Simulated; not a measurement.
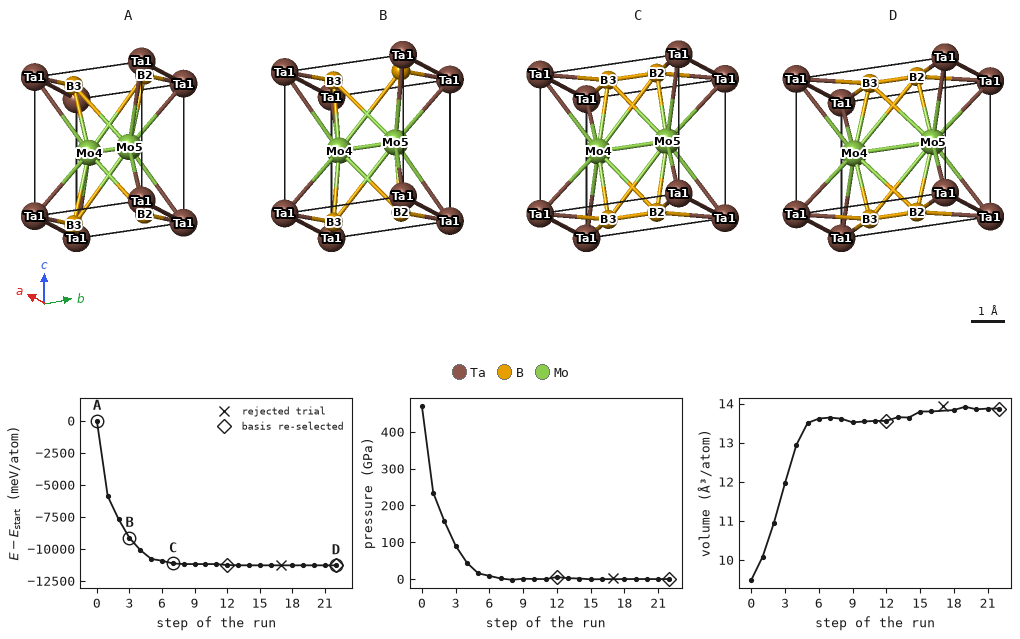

Frames of a relaxation of solid TaB2Mo2 (a generated structure, set up in Pmmm) (coarse preliminary run), marked on the history of the run. A ball-and-stick model of the cell of the calculation, seen from a free direction.

These are results of DFT PBE, scalar-relativistic, plane waves, PAW, not measurements. Settings: plane-wave cutoff 420 eV; k-point mesh 6 × 4 × 4; occupations gaussian; smearing width 0.1 eV; no spin polarisation; cell and atoms relaxed; force threshold 0.04 eV/Å; at most 70 steps.

What happens along the run?

The largest moves relative to the cell, 0.90 Å, are those of B2 and B3. B3 goes along +b. Largest moves by element: B 0.90 Å, Mo 0.40 Å. Ta stays in place. Cell: a 2.800 → 3.020 Å (+7.9 %), b 3.761 → 5.229 Å (+39.0 %), c 4.507 → 4.391 Å (−2.6 %). Volume +46.1 %. Among the contacts that change: B2–B3 1.276 → 3.572 Å, Mo4–Mo5 1.409 → 2.757 Å, B2–Mo4 2.893 → 3.735 Å, B2–B3 (another image) 2.485 → 1.657 Å. New bonds form, among them: B2–B3 (another periodic image) (2.49 → 1.66 Å). Bonds break, among them: B2–B3 (1.28 → 3.57 Å). Among the angles between lasting bonds that change: Ta1–B3–Ta1 131.0° → 80.4°, Ta1–B3–Mo4 95.5° → 79.3°. The space group stays Pmmm (No. 47). After 19 accepted moves (22 points after the start) the energy has fallen by 11279 meV per atom. Largest force component: 140 eV/Å at the start, 0.02 eV/Å at the end. The pressure goes from 469.27 to −0.01 GPa. The line search rejected the trial step at point 17 of the run. The SCF was repeated twice at an unchanged geometry on a basis and grid sized afresh for the cell, which shifted the energy by 77.5 meV per atom at most. Cost: 2.8 min on 1 thread of Intel(R) Xeon(R) Processor @ 2.50GHz (Skylake/Cascade Lake), with other jobs on the host, peak memory 0.42 GiB. From step 0 to 3: Mo atoms move most (0.21 Å), volume +26.1 %, energy −9136 meV per atom. From step 3 to 7: B atoms move most (0.53 Å), volume +13.9 %, energy −1994 meV per atom. From step 7 to 22: B atoms move most (0.08 Å), volume +1.7 %, energy −149 meV per atom.

```json
{"step": "0", "E − E(0), meV/atom": "0.00", "largest force component, eV/Å": "139.9257", "pressure, GPa": "469.27", "volume, Å³/atom": "9.494", "note": ""}
{"step": "1", "E − E(0), meV/atom": "-5883.45", "largest force component, eV/Å": "23.0253", "pressure, GPa": "234.88", "volume, Å³/atom": "10.084", "note": ""}
{"step": "2", "E − E(0), meV/atom": "-7679.00", "largest force component, eV/Å": "14.4007", "pressure, GPa": "156.76", "volume, Å³/atom": "10.947", "note": ""}
{"step": "3", "E − E(0), meV/atom": "-9135.61", "largest force component, eV/Å": "8.5465", "pressure, GPa": "90.29", "volume, Å³/atom": "11.977", "note": ""}
{"step": "4", "E − E(0), meV/atom": "-10084.42", "largest force component, eV/Å": "6.1352", "pressure, GPa": "44.27", "volume, Å³/atom": "12.942", "note": ""}
{"step": "5", "E − E(0), meV/atom": "-10775.04", "largest force component, eV/Å": "3.7748", "pressure, GPa": "15.57", "volume, Å³/atom": "13.505", "note": ""}
{"step": "6", "E − E(0), meV/atom": "-10920.22", "largest force component, eV/Å": "6.3851", "pressure, GPa": "8.67", "volume, Å³/atom": "13.614", "note": ""}
{"step": "7", "E − E(0), meV/atom": "-11129.55", "largest force component, eV/Å": "1.6360", "pressure, GPa": "1.66", "volume, Å³/atom": "13.642", "note": ""}
{"step": "8", "E − E(0), meV/atom": "-11177.92", "largest force component, eV/Å": "0.1682", "pressure, GPa": "-1.98", "volume, Å³/atom": "13.612", "note": ""}
{"step": "9", "E − E(0), meV/atom": "-11179.25", "largest force component, eV/Å": "0.1021", "pressure, GPa": "0.87", "volume, Å³/atom": "13.518", "note": ""}
{"step": "10", "E − E(0), meV/atom": "-11179.48", "largest force component, eV/Å": "0.0504", "pressure, GPa": "0.21", "volume, Å³/atom": "13.541", "note": ""}
{"step": "11", "E − E(0), meV/atom": "-11179.47", "largest force component, eV/Å": "0.0033", "pressure, GPa": "-0.06", "volume, Å³/atom": "13.556", "note": ""}
{"step": "12", "E − E(0), meV/atom": "-11256.98", "largest force component, eV/Å": "0.0995", "pressure, GPa": "5.48", "volume, Å³/atom": "13.556", "note": "same geometry, new basis"}
{"step": "13", "E − E(0), meV/atom": "-11273.48", "largest force component, eV/Å": "0.1424", "pressure, GPa": "2.39", "volume, Å³/atom": "13.651", "note": ""}
{"step": "14", "E − E(0), meV/atom": "-11276.65", "largest force component, eV/Å": "0.0472", "pressure, GPa": "1.51", "volume, Å³/atom": "13.642", "note": ""}
{"step": "15", "E − E(0), meV/atom": "-11277.03", "largest force component, eV/Å": "0.0878", "pressure, GPa": "-0.73", "volume, Å³/atom": "13.796", "note": ""}
{"step": "16", "E − E(0), meV/atom": "-11277.47", "largest force component, eV/Å": "0.0365", "pressure, GPa": "-0.24", "volume, Å³/atom": "13.797", "note": ""}
{"step": "17", "E − E(0), meV/atom": "-11270.79", "largest force component, eV/Å": "0.4511", "pressure, GPa": "2.82", "volume, Å³/atom": "13.926", "note": "rejected"}
{"step": "18", "E − E(0), meV/atom": "-11277.84", "largest force component, eV/Å": "0.1336", "pressure, GPa": "-0.15", "volume, Å³/atom": "13.833", "note": ""}
{"step": "19", "E − E(0), meV/atom": "-11277.85", "largest force component, eV/Å": "0.1134", "pressure, GPa": "0.14", "volume, Å³/atom": "13.918", "note": ""}
{"step": "20", "E − E(0), meV/atom": "-11278.29", "largest force component, eV/Å": "0.0223", "pressure, GPa": "-0.03", "volume, Å³/atom": "13.852", "note": ""}
{"step": "21", "E − E(0), meV/atom": "-11278.39", "largest force component, eV/Å": "0.0201", "pressure, GPa": "-0.01", "volume, Å³/atom": "13.870", "note": ""}
{"step": "22", "E − E(0), meV/atom": "-11278.69", "largest force component, eV/Å": "0.0202", "pressure, GPa": "-0.01", "volume, Å³/atom": "13.870", "note": "same geometry, new basis"}
```

Limits of the set-up: the k-point mesh is coarse for a cell with partly filled bands.
